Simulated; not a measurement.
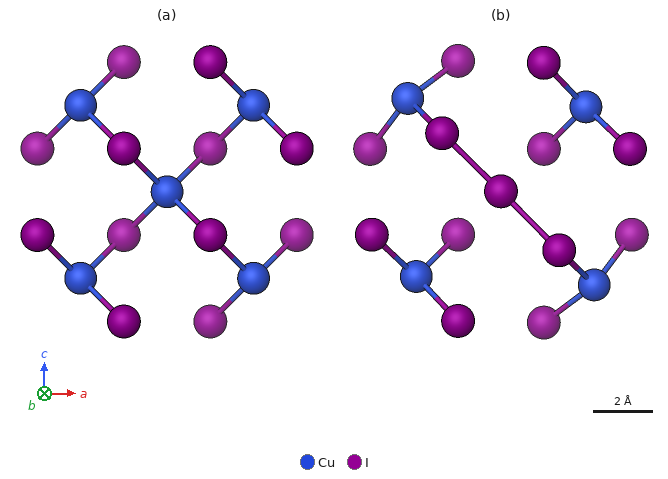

Left: perfect CuI. Right: the same region with one point defect, after relaxing the atoms in a supercell of 64 sites. Style: ball-and-stick. Shown: the atoms within 5.4 Å of one point, in a slice 5.0 Å thick across the line of sight, along the b axis.

These are results of DFT, PBEsol, PAW, plane waves, not measurements. Set-up: plane-wave cutoff 420 eV; k-point mesh 1 × 1 × 1; mesh shifted by (0.25, 0.25, 0.25); no spin polarisation. Fermi-Dirac smearing of 0.01 eV. The axes drawn are those of the host's conventional cell.

What kind of defect was made?

A copper atom is replaced by iodine.

The charge state of the cell is 0.

How does the lattice respond?

In the host the Cu atom has 4 I at 2.57 Å; the I atom ends with 2 I at 2.85 to 2.86 Å. Of the host's atoms, an iodine atom moves furthest from its site, by 0.79 Å. The I atom itself moves 1.47 Å from where it was put.

Cost: the PBEsol relaxation behind this (64 atoms in its input) took 14 s (wall time) on one NVIDIA GB200 GPU, with 8 threads of Arm Neoverse V2. The machine was shared, so the time is rough. The program was a development build.
